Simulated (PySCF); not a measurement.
# C6H8AlB: what the fields show

Input

```
{"job": {"kind": "uv", "xc": "PBE0", "basis": "def2-SVPD", "nstates": 8, "ntriplets": 3}, "charge": 0, "multiplicity": 1}
B      4.140412     1.058242    -0.175394
C      3.520901    -0.377391     0.001524
C      2.139256    -0.533767    -0.403617
C      0.977475    -0.657357    -0.746763
Al    -0.873245    -0.821348    -1.293677
C     -2.450933    -0.323677    -0.278441
C     -3.443794    -0.013911     0.353025
C     -4.622728     0.355775     1.107609
H      5.246307     1.227741     0.166535
H      3.525763     1.936792    -0.638922
H      4.133385    -1.092900    -0.562266
H      3.617207    -0.688358     1.049422
H     -1.136147    -1.415170    -2.697426
H     -5.367949    -0.438298     1.051996
H     -4.359741     0.519942     2.153143
H     -5.053766     1.272629     0.704292
```

Command:

```sh
OMP_NUM_THREADS=1 python probes_run.py task.json out
```

Geometry: GFN2-xTB.

Computed with PBE0/def2-SVPD, SCF density, gas phase in PySCF 2.14.0.

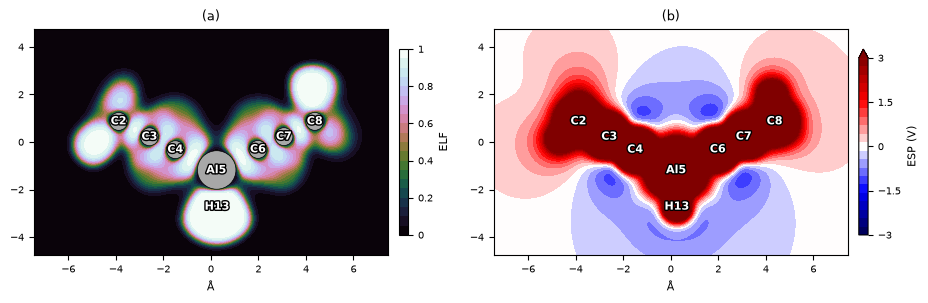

Figure 1. (a) ELF; (b) electrostatic potential on the plane of atoms C4, Al5 and H13. Grey discs cover the atomic cores in the ELF map.

> Read the bonding off the picture.

- Atoms in the plane: C, Al and H.
- C–C (1.22 Å): the ELF peaks at about 0.85 between the atoms (a multiple bond).
- C–Al (1.94 Å): the ELF peaks at about 0.95 between the atoms: a polar covalent bond.
- Al–H (1.55 Å): the ELF climbs to about 1 towards the hydrogen.
- In this plane, outside the dense part of the molecule, the potential is most negative (−1.2 V) near C6.

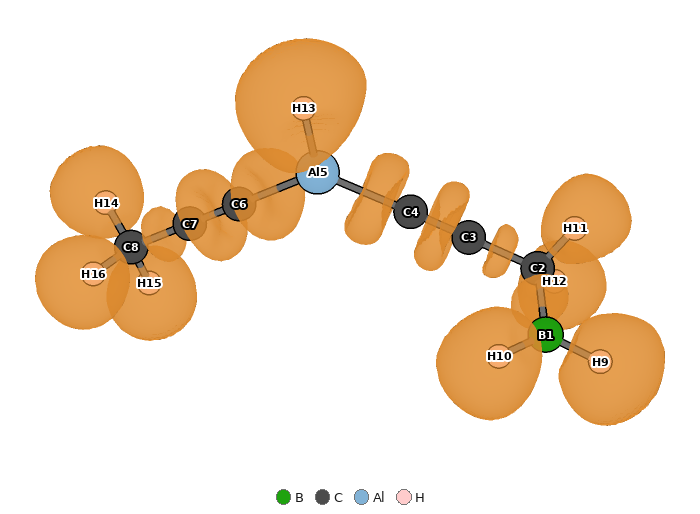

Figure 2. Isosurface of the electron localisation function at 0.8 (orange), seen at a tilt. Core shells and regions of very low density are left out.

> Where are the electrons localised?

The ELF exceeds this value in one region between bonded B–C atoms (shared pairs), four regions between bonded C–C atoms (shared pairs), eight regions around hydrogen nuclei and two lobes of the valence shell of C pointing towards Al (polar bonds). Profiles from the grid: C–B (1.57 Å): the ELF peaks at about 1 between the atoms; localised, covalent bonding.

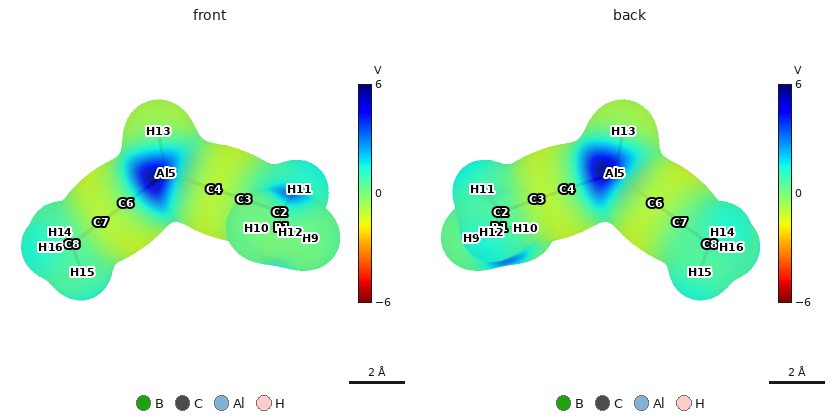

Figure 3. The molecular electrostatic potential painted on the density surface at 0.004 e/bohr³, seen from the front and from behind; red is negative and blue positive.

> Which sites attract a positive test charge, and which a negative one?

A positive charge is drawn to the negative regions and a negative charge to the positive ones. The most negative region (about −1.1 V, or −25 kcal/mol for a unit charge) lies over C4, C6 and C7, the most positive (about +5.2 V, or +120 kcal/mol for a unit charge) over Al5.

> What dipole moment does the calculation give?

Its dipole moment is 1.74 D.

Cost: the TDDFT PBE0/def2-SVPD run behind this (16 atoms in its input) took 86 s of wall time on one thread of Arm Neoverse N1, with a peak memory of 0.91 GiB. The host was shared with other jobs.
